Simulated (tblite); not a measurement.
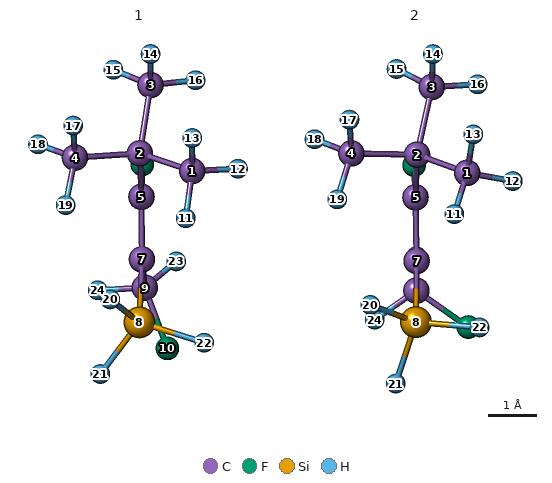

Two geometries of C$_{7}$H$_{14}$F$_{2}$Si, drawn at one scale. One is the start of a relaxation, the other its converged end. Style: ball-and-stick. Shown from a free direction.

Method: GFN2-xTB geometry optimisation, gas phase (tblite). 

**Which geometry has the lower energy?**

Structure 1 is the relaxed one. After 125 geometry steps the energy has fallen by 5.08 kcal/mol. The largest move after the best rigid fit is that of an H atom, 0.79 Å. By element the largest moves are H 0.79 Å, F 0.75 Å, C 0.13 Å, Si 0.08 Å. Near-neighbour distances that change, for instance: C–Si 1.851 → 1.892 Å, C–C 1.544 → 1.512 Å, C–C 1.356 → 1.330 Å, H–Si 1.486 → 1.462 Å. Bond angles that change, for instance: C–C–C 114.3° → 110.2°, H–C–H 105.1° → 108.6°, C–Si–H 110.8° → 107.6°. Groups turn about C–C by about 35°.

The GFN2-xTB geometry optimisation behind this (24 atoms in its input) needed 1.4 s on one thread of Arm Neoverse V1, with a peak memory of 0.18 GiB. The host was shared with other jobs.
